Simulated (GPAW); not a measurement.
# Polarising TaSi2As4 monolayer with a field along the normal

The dipole of the cell at several fields, atoms fixed. What does the strongest field give, and what length does the slope stand for?

How it was computed: GPAW 26.7.0, plane waves (400 eV), PAW setups, PBE, 9×9 mesh, a dipole layer in the vacuum; geometry relaxed without an applied field with GPAW. The cell's area is 11.77 Å², and e/ε0 = 180.95 V Å.

Results, with one row withheld:

```
field (V/Å)  dipole (e Å)
       −0.2       −0.1580
       −0.1       −0.0790
      −0.05       −0.0395
       0.05        0.0395
        0.1        0.0790
        0.2        0.1580
        0.3             ?
```

Q: What is the dipole at 0.3 V/Å?

A: A line through the 6 points has the slope α = 0.790 e Å per V/Å and the intercept p₀ = 0.0000 e Å (r.m.s. residual 6.5e−18). At 0.3 V/Å it gives p = 0.0000 + 0.790 × 0.3 = 0.2370 e Å; the run gives 0.2371 e Å, so the response stays linear to 0.0 % of the induced part. Dividing by ε0 and the area: α/(ε0 A) = 0.790 × 180.95 / 11.77 = 12.14 Å, against 10.02 Å between the outer nuclei.

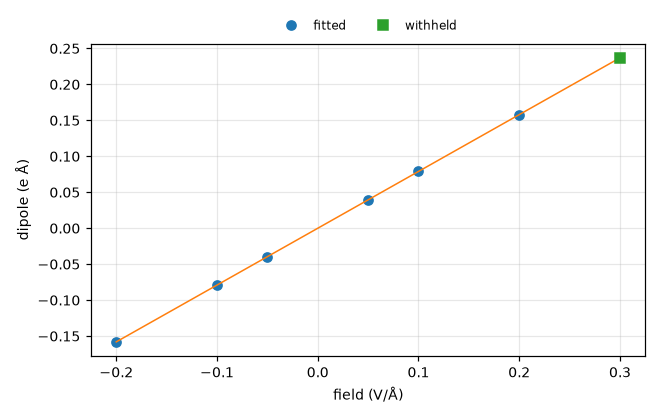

The line and the withheld run.

Caveats: This is the electronic response alone; ions that move would add to it in polar layers. Spin-polarised runs started from parallel moments; another order may lie lower. Spin-orbit coupling is left out, which matters for the heavier atoms here.

Measured cost of this study's runs, whether or not they are used above (GPAW, PBE, spin-polarised, TaSi2As4, 7 atoms, k-mesh 9×9), all on 1 thread of Arm Neoverse V2, shared host:

| run | cutoff | runs | wall time |
| --- | --- | --- | --- |
| relaxation | 600 eV | 1 | 38 min |
| whole script | 400 eV | 8 | 2.7 to 11 min each |

[Logs are printed without paths, hosts, clocks, repeated set-up lines and the standing remarks that a program may print on its own settings, such as how far it seeks lower states.]
